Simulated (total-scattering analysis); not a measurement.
# Nearest neighbours in liquid Se

Liquid Se at 600 K, in a periodic box of 109 atoms; ab initio molecular dynamics, DFT, PBE, plane waves, PAW, Langevin thermostat, no spin, fixed volume, run in the unnamed code. The density is 3.90 g/cm³, the mean pressure 1.1 GPa. All curves are averages over 1.9 ps. That is long enough for bond lengths and angles, too short for slow changes of the network. How it was made: a classical melt of Si with the elements renamed and the cell rescaled, then run at 980 K with the same functional and set to 600 K at once.

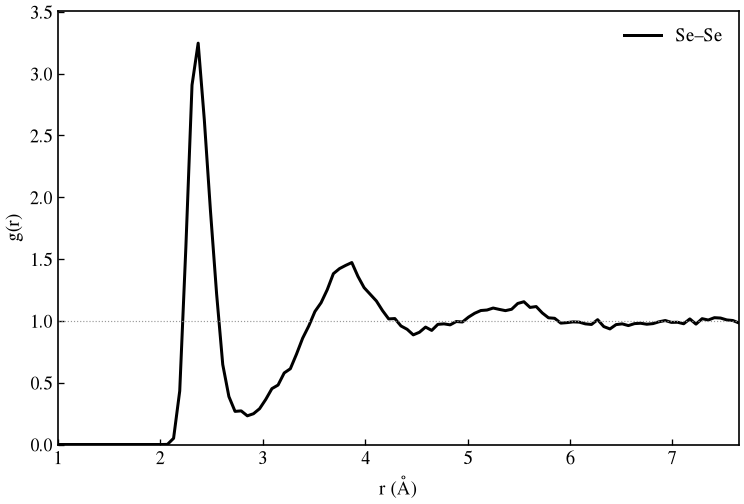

The Se–Se curve has its first peak at 2.35 Å and its first minimum at 2.86 Å. Counting up to there gives 2.04 Se atoms around each Se. g(r) doesn't fall to zero there (it stays at 0.25), so the count depends somewhat on where the shell is taken to end.

Values given without a source come from calculations.

Cost of the run (unnamed code, dynamics of 828 steps, PBE, Se, 109 atoms, k-mesh 1×1×1, cutoff 420 eV): 18 min of wall time on 1 × NVIDIA GB200 (shared by up to 3 runs) with 16 threads of Arm Neoverse V2, shared host.
